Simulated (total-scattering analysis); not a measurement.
# Liquid Ge: a peak for each shell of neighbours

Liquid Ge at 1300 K, in a periodic box of 64 atoms; ab initio molecular dynamics, DFT, PBE, plane waves, PAW, Langevin thermostat, no spin, fixed volume, run in the unnamed code. The density is 5.55 g/cm³, the mean pressure 4.5 GPa. All curves are averages over 6.8 ps. How it was made: a classical melt of Si with the elements renamed and the cell rescaled, then run at 1890 K with the same functional and set to 1300 K at once.

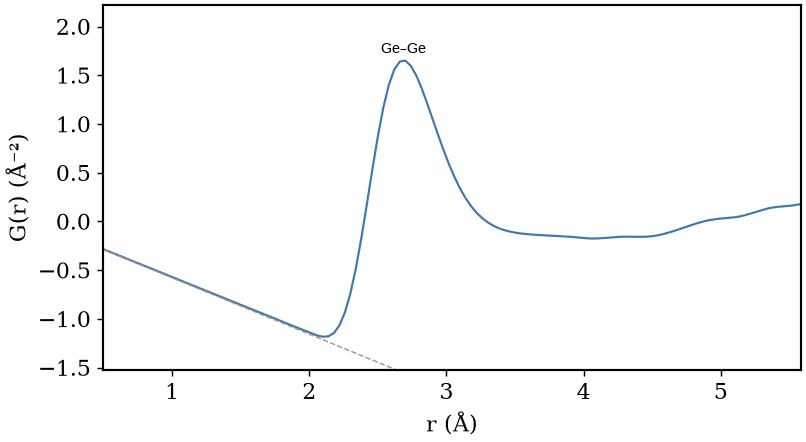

The first peak marks the nearest neighbours, whose g(r) is highest at 2.67 Å. At small r no two atoms meet, and G(r) follows −4πρ₀r (dashed) with ρ₀ = 0.0460 atoms per Å³. Measured curves are checked by that slope. The curve includes the broadening of a measurement up to Q = 20 Å⁻¹ with a Lorch window.

Unless a measurement is named, the values are calculated.

Measured cost: 22 min on 1 × NVIDIA GB200 (shared by up to 2 runs) with 16 threads of Arm Neoverse V2, shared host (unnamed code, dynamics of 3000 steps, PBE, Ge, 64 atoms, k-mesh 1×1×1, cutoff 420 eV).
